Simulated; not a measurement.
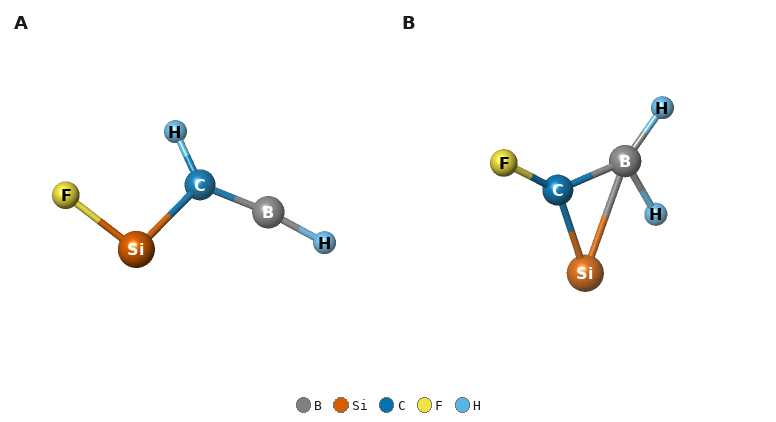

2 stationary structures of one formula. Geometries: PBE0-D4/def2-TZVP. Electronic energies: RHF-CCSD(T) (frozen core)/def2-TZVPP, without zero-point energy. No frequency run is at hand to confirm each as a minimum.

Which structure is the most stable?

Answer. A is lowest (Cs); B lies 35.2 kcal/mol above it (Cs).

Give E(B) − E(A) in kcal/mol at these levels too: B3LYP-D4/def2-TZVPP; RHF-CCSD(T) (frozen core)/def2-TZVPP; PBE0-D4/def2-TZVPP; r2SCAN-D4/def2-TZVPP; PBE0-D4/def2-TZVP; PBE-D4/def2-TZVPP; ωB97M-V/def2-TZVPP.

| level | E(B) − E(A) (kcal/mol) |
| --- | --- |
| B3LYP-D4/def2-TZVPP | +36.1 |
| RHF-CCSD(T) (frozen core)/def2-TZVPP | +35.2 |
| PBE0-D4/def2-TZVPP | +29.4 |
| r2SCAN-D4/def2-TZVPP | +32.0 |
| PBE0-D4/def2-TZVP | +29.3 |
| PBE-D4/def2-TZVPP | +28.5 |
| ωB97M-V/def2-TZVPP | +34.5 |

Cost: 14 timed runs behind this (inputs of 6 atoms) needed 1.2 to 22 s of wall time each (median 2.9 s), on 2 threads of Arm Neoverse V2. The hosts were shared, so the times are rough. The program was a development build.
